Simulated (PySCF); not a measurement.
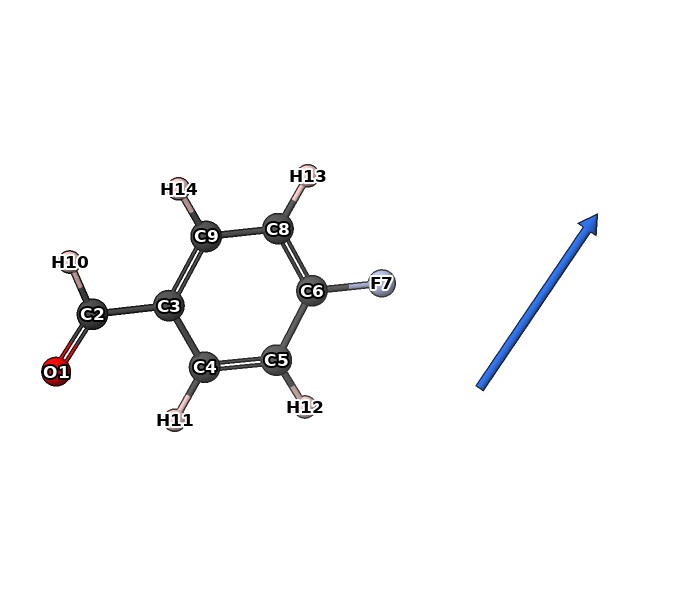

The arrow beside the molecule shows the direction of the dipole moment, from the negative to the positive end (its length means nothing). Computed geometry: GFN2-xTB optimisation. No frequency run is at hand to confirm it as a minimum. Level of theory: CAM-B3LYP/def2-SVPD, gas phase (PySCF 2.14.0).

How large is the dipole moment?

Answer. 2.32 D; it points from the side of O1 to the side of H13 (the outermost atoms at the two ends).

Timing: the TDDFT CAM-B3LYP/def2-SVPD run behind this (14 atoms in its input) took 44 s on one thread (processor not recorded).
